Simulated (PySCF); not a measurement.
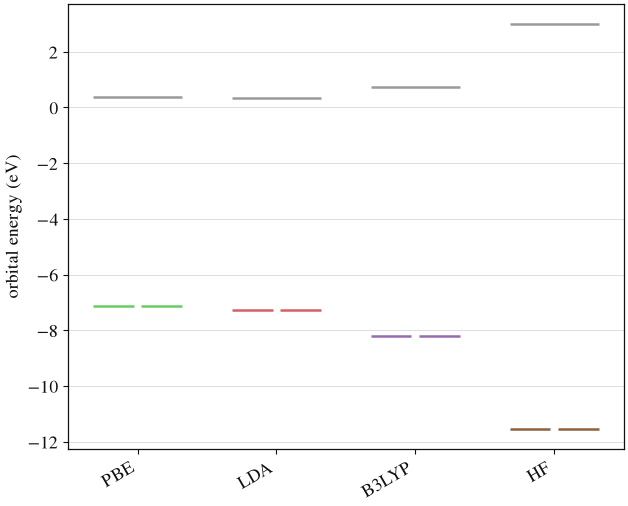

Frontier orbital energies of C₃H₆ (cyclopropane), SMILES C1CC1 at one geometry, def2-SVPD, PySCF, at a PBE0-D3(BJ)/def2-SVP geometry (no frequency check). Empty levels are grey, levels within 0.1 eV stand side by side; all columns show the same few orbitals around the gap.

Question: Compare the HOMO-LUMO separations.

Answer: The separation grows from 7.50 eV (PBE) to 14.54 eV (HF).

| level | HOMO (eV) | LUMO (eV) | separation (eV) |
| --- | --- | --- | --- |
| PBE | −7.12 | 0.38 | 7.50 |
| LDA | −7.26 | 0.33 | 7.60 |
| B3LYP | −8.21 | 0.75 | 8.96 |
| HF | −11.54 | 3.00 | 14.54 |

Limits of at least one run: empty levels above zero depend strongly on the basis.

Time and hardware: 4 timed runs behind this (inputs of 9 atoms) needed 1.8 to 11 s of wall time each, on one thread of Intel Xeon Platinum 8488C. The hosts were shared with other jobs, which can slow a run.
